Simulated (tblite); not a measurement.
## Geometry relaxation of CH$_{9}$NOSi$_{2}$

The run: geometry relaxation of CH$_{9}$NOSi$_{2}$, SMILES CO[SiH2]N[SiH3]. Method and program: GFN2-xTB geometry optimisation, gas phase (tblite 0.8.0).

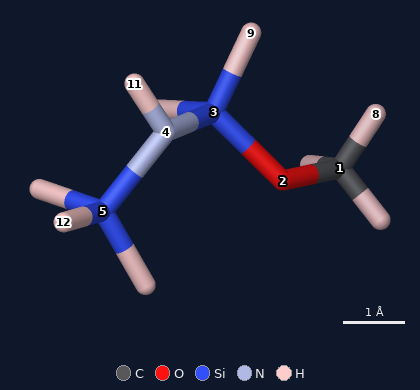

*The input geometry (stick view, seen at a tilt; atoms are numbered from 1 in the order of the input).*

Bond lengths as drawn: C–H 1.09 to 1.10 Å, C–O 1.43 Å, H–N 1.00 Å, H–Si 1.47 to 1.48 Å, N–Si 1.69 Å and O–Si 1.64 Å.

## Results in brief

```csv
quantity,value
outcome,converged
total energy,−469.9636 eV
hardware,"1 CPU thread, shared host"
wall time,0.88 s
peak memory,0.2 GiB
```

## Input file
```
{"job": {"xc": "GFN2-xTB", "basis": "xTB", "kind": "relax"}, "charge": 0, "multiplicity": 1}
C      2.158600    -1.267000     0.364100
O      0.928300    -0.566200     0.571500
Si     0.402500     0.458900    -0.588700
N     -0.879600     1.372300     0.028800
Si    -2.288100     0.434900     0.128000
H      2.335300    -1.898600     1.234200
H      2.088200    -1.910700    -0.519400
H      2.998100    -0.564800     0.268400
H      1.470200     1.414500    -0.936600
H     -0.006300    -0.267600    -1.812100
H     -1.051200     2.162800    -0.561500
H     -3.348000     1.322300     0.650900
H     -2.686500     0.044400    -1.242000
H     -2.122300    -0.735700     1.007600
```

The first line tells a small driver script what to run in tblite; the rest is the geometry in Å.

Run as:
```bash
OMP_NUM_THREADS=1 python <driver script> task.json out
```

## Log
```
step      E/eV     max force
  0    -469.54898    2.092
  1    -469.64334    0.684
  2    -469.67177    0.452
  3    -469.69170    0.487
  4    -469.72869    0.454
  5    -469.75729    0.417
  6    -469.78257    0.361
  7    -469.80033    0.296
  8    -469.81950    0.331
  9    -469.84143    0.380
 10    -469.86057    0.412
 11    -469.87639    0.298
 12    -469.88796    0.354
 13    -469.89566    0.341
 14    -469.90081    0.295
 15    -469.90551    0.158
 16    -469.90868    0.182
 17    -469.91171    0.137
 18    -469.91591    0.167
 19    -469.92034    0.164
 20    -469.92371    0.163
 21    -469.92579    0.096
 22    -469.92732    0.093
 23    -469.92847    0.110
 24    -469.92931    0.094
 25    -469.92997    0.151
 26    -469.93052    0.073
 27    -469.93098    0.063
 28    -469.93132    0.075
 29    -469.93163    0.072
 30    -469.93205    0.058
 31    -469.93239    0.047
 32    -469.93259    0.033
 33    -469.93259    0.033
 34    -469.93266    0.025
 35    -469.93284    0.021
 36    -469.93289    0.022
 37    -469.93302    0.023
 38    -469.93310    0.027
 39    -469.93322    0.032
 40    -469.93333    0.025
 41    -469.93342    0.026
 42    -469.93349    0.025
 43    -469.93356    0.029
 44    -469.93364    0.036
 45    -469.93374    0.034
 46    -469.93383    0.030
 47    -469.93393    0.024
 48    -469.93403    0.025
 49    -469.93411    0.026
 50    -469.93418    0.024
 51    -469.93425    0.025
 52    -469.93431    0.022
 53    -469.93439    0.023
 54    -469.93447    0.025
 55    -469.93456    0.031
 56    -469.93467    0.034
 57    -469.93476    0.028
 58    -469.93484    0.023
 59    -469.93490    0.024
 60    -469.93497    0.030
 61    -469.93509    0.036
 62    -469.93526    0.037
 63    -469.93552    0.049
 64    -469.93588    0.058
 65    -469.93635    0.059
 66    -469.93687    0.065
 67    -469.93740    0.063
 68    -469.93786    0.060
 69    -469.93820    0.064
 70    -469.93858    0.056
 71    -469.93902    0.064
 72    -469.93938    0.086
 73    -469.93975    0.052
 74    -469.94010    0.043
 75    -469.94060    0.056
 76    -469.94084    0.040
 77    -469.94121    0.039
 78    -469.94153    0.055
 79    -469.94209    0.066
 80    -469.94291    0.071
 81    -469.94376    0.056
 82    -469.94351    0.236
 83    -469.94464    0.062
 84    -469.94497    0.069
 85    -469.94573    0.069
 86    -469.94641    0.086
 87    -469.94686    0.030
 88    -469.94714    0.030
 89    -469.94724    0.041
 90    -469.94733    0.029
 91    -469.94747    0.025
 92    -469.94764    0.027
 93    -469.94776    0.030
 94    -469.94788    0.028
 95    -469.94801    0.021
 96    -469.94812    0.020
 97    -469.94817    0.017
 98    -469.94820    0.017
 99    -469.94822    0.017
100    -469.94827    0.018
101    -469.94834    0.023
102    -469.94841    0.018
103    -469.94846    0.017
104    -469.94849    0.019
105    -469.94854    0.021
106    -469.94863    0.032
107    -469.94876    0.035
108    -469.94891    0.033
109    -469.94906    0.036
110    -469.94922    0.042
111    -469.94942    0.036
112    -469.94963    0.039
113    -469.94981    0.053
114    -469.94996    0.038
115    -469.95017    0.036
116    -469.95035    0.039
117    -469.95065    0.042
118    -469.95091    0.044
119    -469.95111    0.044
120    -469.95132    0.053
121    -469.95152    0.053
122    -469.95180    0.033
123    -469.95197    0.033
124    -469.95212    0.032
125    -469.95234    0.034
126    -469.95249    0.035
127    -469.95274    0.029
128    -469.95295    0.030
129    -469.95312    0.034
130    -469.95334    0.038
131    -469.95367    0.050
132    -469.95409    0.057
133    -469.95455    0.041
134    -469.95399    0.126
135    -469.95499    0.039
136    -469.95515    0.035
137    -469.95523    0.083
138    -469.95570    0.025
139    -469.95588    0.024
140    -469.95624    0.050
141    -469.95641    0.033
142    -469.95656    0.030
143    -469.95693    0.031
144    -469.95718    0.040
145    -469.95747    0.037
146    -469.95774    0.049
147    -469.95811    0.062
148    -469.95839    0.044
149    -469.95873    0.042
150    -469.95902    0.038
151    -469.95945    0.043
152    -469.95988    0.044
153    -469.96024    0.046
154    -469.96048    0.057
155    -469.96063    0.035
156    -469.96079    0.032
157    -469.96091    0.028
158    -469.96106    0.029
159    -469.96125    0.028
160    -469.96144    0.035
161    -469.96157    0.026
162    -469.96165    0.026
163    -469.96174    0.024
164    -469.96187    0.022
165    -469.96199    0.026
166    -469.96209    0.025
167    -469.96216    0.022
168    -469.96223    0.017
169    -469.96228    0.014
170    -469.96233    0.020
171    -469.96236    0.018
172    -469.96241    0.018
173    -469.96246    0.018
174    -469.96250    0.016
175    -469.96252    0.015
176    -469.96254    0.010
177    -469.96255    0.009
178    -469.96258    0.010
179    -469.96261    0.013
180    -469.96265    0.019
181    -469.96270    0.020
182    -469.96275    0.019
183    -469.96281    0.018
184    -469.96286    0.015
185    -469.96291    0.012
186    -469.96296    0.017
187    -469.96301    0.022
188    -469.96305    0.020
189    -469.96308    0.020
190    -469.96310    0.013
191    -469.96313    0.015
192    -469.96316    0.013
193    -469.96319    0.010
194    -469.96322    0.012
195    -469.96326    0.012
196    -469.96330    0.011
197    -469.96334    0.013
198    -469.96337    0.015
199    -469.96340    0.014
200    -469.96344    0.013
201    -469.96346    0.010
202    -469.96348    0.011
203    -469.96349    0.007
204    -469.96350    0.007
205    -469.96351    0.006
206    -469.96352    0.004
207    -469.96353    0.006
208    -469.96353    0.006
209    -469.96354    0.005
210    -469.96354    0.006
211    -469.96355    0.006
212    -469.96355    0.005
213    -469.96356    0.004
```

## Trajectory as extended XYZ (Å, eV, eV/Å), 12 frames, from step=0 to step=213
```
14
Properties=species:S:1:pos:R:3:forces:R:3 step=0 energy=-469.54898
C     2.1586   -1.2670    0.3641   -0.6140   0.2430   0.2710
O     0.9283   -0.5662    0.5715    0.6730  -0.0920  -0.6440
Si    0.4025    0.4589   -0.5887    1.6670  -0.5700  -0.4670
N    -0.8796    1.3723    0.0288    0.0410   0.5830   0.2490
Si   -2.2881    0.4349    0.1280   -1.9110  -0.7160   0.4590
H     2.3353   -1.8986    1.2342   -0.0940   0.0420   0.0680
H     2.0882   -1.9107   -0.5194    0.0710   0.2510   0.0710
H     2.9981   -0.5648    0.2684   -0.2970  -0.1570  -0.1310
H     1.4702    1.4145   -0.9366   -0.0980  -0.0740   0.0120
H    -0.0063   -0.2676   -1.8121    0.2310  -0.0550   0.1340
H    -1.0512    2.1628   -0.5615    0.1410   0.4870   0.0960
H    -3.3480    1.3223    0.6509    0.2070  -0.0910  -0.0490
H    -2.6865    0.0444   -1.2420   -0.0700  -0.1330   0.1650
H    -2.1223   -0.7357    1.0076    0.0530   0.2810  -0.2330
14
Properties=species:S:1:pos:R:3:forces:R:3 step=19 energy=-469.92034
C     2.1532   -1.2749    0.3939    0.0190   0.0130  -0.0320
O     1.0115   -0.4705    0.4534    0.1100  -0.0020  -0.1220
Si    0.5231    0.5028   -0.7541    0.0230   0.0070   0.0340
N    -0.9416    1.2183   -0.1935    0.0000  -0.1500  -0.0410
Si   -2.4411    0.4033    0.1149    0.0190   0.0300  -0.0130
H     2.2130   -1.8635    1.3135   -0.0370   0.0560  -0.1120
H     2.1158   -1.9418   -0.4747   -0.0310  -0.0140   0.1240
H     3.0570   -0.6625    0.2965   -0.0750  -0.0200   0.0690
H     1.5016    1.5693   -1.0049   -0.0800  -0.0190   0.0150
H     0.3240   -0.3059   -1.9680   -0.0190   0.0770   0.0530
H    -0.9492    2.2224   -0.1773   -0.0350  -0.0350  -0.0130
H    -3.3411    1.4128    0.6835    0.0590  -0.0040   0.0020
H    -3.0320   -0.1109   -1.1360    0.0840   0.0240   0.0810
H    -2.1950   -0.6993    1.0459   -0.0370   0.0360  -0.0440
14
Properties=species:S:1:pos:R:3:forces:R:3 step=38 energy=-469.93310
C     2.1593   -1.2834    0.3991   -0.0200   0.0070   0.0030
O     1.0382   -0.4559    0.4056   -0.0250   0.0090   0.0020
Si    0.5352    0.5181   -0.7878    0.0040   0.0060  -0.0190
N    -0.9470    1.1885   -0.2255    0.0090  -0.0110   0.0080
Si   -2.4426    0.3935    0.1244   -0.0010   0.0030   0.0060
H     2.1704   -1.8492    1.3313    0.0000   0.0010   0.0070
H     2.1260   -1.9784   -0.4437    0.0220  -0.0030  -0.0010
H     3.0753   -0.6908    0.3260    0.0050  -0.0200  -0.0050
H     1.4668    1.6263   -1.0149   -0.0030  -0.0050   0.0010
H     0.3402   -0.2607   -2.0157   -0.0020   0.0130   0.0000
H    -0.9532    2.1897   -0.1529   -0.0070   0.0030  -0.0030
H    -3.3001    1.4348    0.6977    0.0000  -0.0110  -0.0020
H    -3.0334   -0.1263   -1.1166    0.0110  -0.0020   0.0090
H    -2.2359   -0.7066    1.0660    0.0060   0.0110  -0.0060
14
Properties=species:S:1:pos:R:3:forces:R:3 step=58 energy=-469.93484
C     2.1376   -1.2923    0.4020    0.0000   0.0010  -0.0050
O     1.0150   -0.4686    0.3749   -0.0080   0.0020   0.0050
Si    0.5365    0.5345   -0.8027   -0.0070   0.0060   0.0030
N    -0.9362    1.2023   -0.2122   -0.0090  -0.0070   0.0000
Si   -2.4190    0.3838    0.1385   -0.0050   0.0040  -0.0010
H     2.1320   -1.8433    1.3435   -0.0030  -0.0010   0.0000
H     2.1269   -2.0014   -0.4295   -0.0130  -0.0050  -0.0100
H     3.0551   -0.7017    0.3375    0.0060   0.0070   0.0030
H     1.4768    1.6391   -1.0050    0.0100  -0.0030   0.0000
H     0.3278   -0.2100   -2.0498    0.0230   0.0020   0.0010
H    -0.9683    2.2057   -0.1913    0.0000  -0.0120  -0.0030
H    -3.2980    1.4132    0.7000   -0.0010  -0.0070   0.0010
H    -2.9954   -0.1568   -1.1011   -0.0020  -0.0050   0.0170
H    -2.1914   -0.7047    1.0884    0.0080   0.0180  -0.0100
14
Properties=species:S:1:pos:R:3:forces:R:3 step=77 energy=-469.94121
C     2.0161   -1.3208    0.3868    0.0080  -0.0210   0.0140
O     0.9071   -0.4843    0.3116    0.0260   0.0000  -0.0030
Si    0.5751    0.6159   -0.8272   -0.0120   0.0190   0.0150
N    -0.9373    1.2411   -0.2953   -0.0230  -0.0220   0.0160
Si   -2.3306    0.3394    0.1979   -0.0310   0.0030  -0.0010
H     1.9671   -1.8560    1.3357    0.0130  -0.0340   0.0110
H     2.0166   -2.0429   -0.4341    0.0130   0.0050  -0.0010
H     2.9475   -0.7491    0.3476   -0.0170  -0.0040  -0.0130
H     1.5547    1.7028   -0.8378    0.0060   0.0370  -0.0100
H     0.5014   -0.0223   -2.1481    0.0040   0.0080  -0.0040
H    -1.0645    2.2282   -0.4276    0.0060  -0.0100  -0.0360
H    -3.2695    1.3350    0.7220    0.0110   0.0130   0.0110
H    -2.9377   -0.3496   -0.9507    0.0120  -0.0050  -0.0040
H    -1.9467   -0.6379    1.2125   -0.0160   0.0120   0.0050
14
Properties=species:S:1:pos:R:3:forces:R:3 step=96 energy=-469.94812
C     1.9862   -1.3491    0.3686    0.0050   0.0000  -0.0040
O     0.9045   -0.4756    0.3121   -0.0020  -0.0100  -0.0020
Si    0.6060    0.6598   -0.8007   -0.0080   0.0040   0.0020
N    -0.9510    1.2292   -0.3353    0.0070   0.0010  -0.0060
Si   -2.3208    0.3331    0.2346    0.0120   0.0110  -0.0110
H     1.9186   -1.9121    1.3010   -0.0010  -0.0020  -0.0120
H     1.9680   -2.0460   -0.4740    0.0070   0.0030   0.0070
H     2.9351   -0.8065    0.3466   -0.0050   0.0030   0.0030
H     1.5492    1.7781   -0.7180    0.0090   0.0030   0.0050
H     0.6395    0.0806   -2.1520   -0.0060  -0.0040   0.0040
H    -1.1438    2.1643   -0.6501   -0.0040  -0.0130   0.0050
H    -3.2564    1.3514    0.7220   -0.0050  -0.0060   0.0000
H    -2.9424   -0.4345   -0.8554   -0.0070   0.0000  -0.0040
H    -1.8933   -0.5732    1.2938   -0.0030   0.0100   0.0150
14
Properties=species:S:1:pos:R:3:forces:R:3 step=116 energy=-469.95035
C     1.9759   -1.3629    0.3468   -0.0050   0.0040  -0.0120
O     0.8616   -0.5316    0.2708   -0.0030   0.0040  -0.0110
Si    0.6081    0.6613   -0.7939   -0.0170   0.0100   0.0070
N    -0.9602    1.2288   -0.3620    0.0080  -0.0140  -0.0030
Si   -2.3161    0.3448    0.2619    0.0330   0.0190  -0.0070
H     1.8886   -1.9684    1.2510   -0.0050   0.0170  -0.0210
H     2.0263   -2.0237   -0.5233    0.0090   0.0060   0.0110
H     2.9012   -0.7815    0.3920   -0.0200  -0.0140   0.0070
H     1.5720    1.7526   -0.6198   -0.0080   0.0080  -0.0050
H     0.6764    0.1525   -2.1728    0.0060  -0.0060   0.0120
H    -1.1717    2.1336   -0.7470    0.0090  -0.0210   0.0190
H    -3.2838    1.3668    0.6762    0.0160  -0.0010  -0.0150
H    -2.9117   -0.5095   -0.7762   -0.0110  -0.0090   0.0050
H    -1.8672   -0.4632    1.3892   -0.0120  -0.0050   0.0110
14
Properties=species:S:1:pos:R:3:forces:R:3 step=135 energy=-469.95499
C     1.9305   -1.3909    0.2998   -0.0050  -0.0140   0.0000
O     0.7893   -0.6101    0.1444    0.0010  -0.0080  -0.0020
Si    0.6235    0.6866   -0.8103    0.0070  -0.0050   0.0020
N    -0.9784    1.1959   -0.4434    0.0080   0.0130  -0.0100
Si   -2.2806    0.3478    0.3257    0.0010   0.0280   0.0040
H     1.7630   -2.0759    1.1317   -0.0090   0.0000   0.0250
H     2.1305   -1.9762   -0.6022    0.0060   0.0350  -0.0150
H     2.8058   -0.7724    0.5153   -0.0010  -0.0210  -0.0110
H     1.5824    1.7384   -0.4527   -0.0090   0.0150   0.0030
H     0.7988    0.3269   -2.2251   -0.0100  -0.0070   0.0030
H    -1.2279    2.0675   -0.8778    0.0240  -0.0050  -0.0020
H    -3.2903    1.3885    0.5513   -0.0200  -0.0180   0.0040
H    -2.8237   -0.6982   -0.5501    0.0000  -0.0160   0.0010
H    -1.8235   -0.2283    1.5866    0.0060   0.0020  -0.0020
14
Properties=species:S:1:pos:R:3:forces:R:3 step=154 energy=-469.96048
C     1.8729   -1.4372    0.2428    0.0070  -0.0030   0.0090
O     0.7384   -0.6576    0.0393    0.0020   0.0000   0.0010
Si    0.6391    0.7228   -0.8006   -0.0090   0.0210  -0.0030
N    -1.0057    1.1630   -0.5527    0.0040  -0.0510   0.0250
Si   -2.2309    0.3728    0.3874    0.0070   0.0110  -0.0040
H     1.6164   -2.2298    0.9479    0.0070   0.0080  -0.0060
H     2.2150   -1.8895   -0.6927   -0.0250   0.0220   0.0000
H     2.6920   -0.8412    0.6545   -0.0030  -0.0110   0.0060
H     1.5417    1.7475   -0.2587    0.0110  -0.0120   0.0060
H     0.9425    0.5053   -2.2206   -0.0160  -0.0010  -0.0120
H    -1.2893    1.9797   -1.0627   -0.0020   0.0190  -0.0200
H    -3.3500    1.3230    0.4068    0.0160  -0.0080  -0.0060
H    -2.6541   -0.8864   -0.2356    0.0150   0.0040  -0.0040
H    -1.7286    0.1272    1.7382   -0.0130   0.0000   0.0080
14
Properties=species:S:1:pos:R:3:forces:R:3 step=174 energy=-469.96250
C     1.8562   -1.4539    0.2165   -0.0020   0.0000  -0.0110
O     0.7233   -0.6746    0.0045    0.0010   0.0050   0.0050
Si    0.6425    0.7313   -0.7946    0.0040  -0.0010   0.0020
N    -1.0126    1.1452   -0.5807    0.0020  -0.0030   0.0040
Si   -2.2127    0.3902    0.4171    0.0010  -0.0040   0.0020
H     1.5674   -2.3117    0.8251    0.0030  -0.0040   0.0080
H     2.2697   -1.8108   -0.7307   -0.0010   0.0020  -0.0030
H     2.6320   -0.8876    0.7383    0.0000  -0.0030   0.0040
H     1.5404    1.7282   -0.1954   -0.0010   0.0010   0.0000
H     0.9663    0.5682   -2.2168   -0.0010  -0.0050  -0.0040
H    -1.3093    1.9364   -1.1227   -0.0020   0.0150  -0.0040
H    -3.3840    1.2660    0.3043   -0.0030   0.0040  -0.0040
H    -2.5320   -0.9522   -0.0750    0.0000  -0.0100  -0.0020
H    -1.7476    0.3250    1.8033    0.0000   0.0010   0.0040
14
Properties=species:S:1:pos:R:3:forces:R:3 step=193 energy=-469.96319
C     1.8569   -1.4547    0.2174   -0.0030   0.0030   0.0010
O     0.7303   -0.6602    0.0275    0.0020   0.0040   0.0090
Si    0.6404    0.7286   -0.8005    0.0050  -0.0040  -0.0030
N    -1.0094    1.1550   -0.5683    0.0090  -0.0040   0.0020
Si   -2.2130    0.3873    0.4156    0.0010   0.0030  -0.0020
H     1.5609   -2.3303    0.7973   -0.0030   0.0060  -0.0050
H     2.2737   -1.7829   -0.7387   -0.0030   0.0030   0.0030
H     2.6330   -0.9110    0.7630   -0.0030   0.0020  -0.0070
H     1.5457    1.7433   -0.2437    0.0020  -0.0100  -0.0020
H     0.9415    0.5225   -2.2229    0.0000   0.0030   0.0040
H    -1.2902    1.9815   -1.0647   -0.0030   0.0000  -0.0020
H    -3.4016    1.2318    0.2573   -0.0080   0.0060  -0.0010
H    -2.4830   -0.9700   -0.0624    0.0040  -0.0080  -0.0010
H    -1.7859    0.3585    1.8161   -0.0010  -0.0040   0.0050
14
Properties=species:S:1:pos:R:3:forces:R:3 step=213 energy=-469.96356
C     1.8569   -1.4436    0.2311    0.0000   0.0000  -0.0010
O     0.7377   -0.6338    0.0654   -0.0010  -0.0020   0.0000
Si    0.6402    0.7286   -0.8042    0.0000  -0.0010   0.0020
N    -0.9989    1.1757   -0.5401    0.0000   0.0030  -0.0020
Si   -2.2148    0.3754    0.4024    0.0020  -0.0010  -0.0010
H     1.5683   -2.3001    0.8420   -0.0010   0.0020   0.0020
H     2.2309   -1.8010   -0.7319    0.0000  -0.0010  -0.0030
H     2.6626   -0.9011    0.7330    0.0000   0.0010   0.0000
H     1.5655    1.7526   -0.3019    0.0000   0.0010   0.0020
H     0.9099    0.4738   -2.2252    0.0010  -0.0010  -0.0020
H    -1.2756    2.0151   -1.0169    0.0010  -0.0020   0.0020
H    -3.3955    1.2367    0.2739   -0.0010   0.0000   0.0010
H    -2.4928   -0.9584   -0.1363    0.0010   0.0000   0.0010
H    -1.7951    0.2795    1.8018   -0.0020   0.0010   0.0010
```

Hardware used: one thread of Arm Neoverse V2. The machine was shared with other jobs.
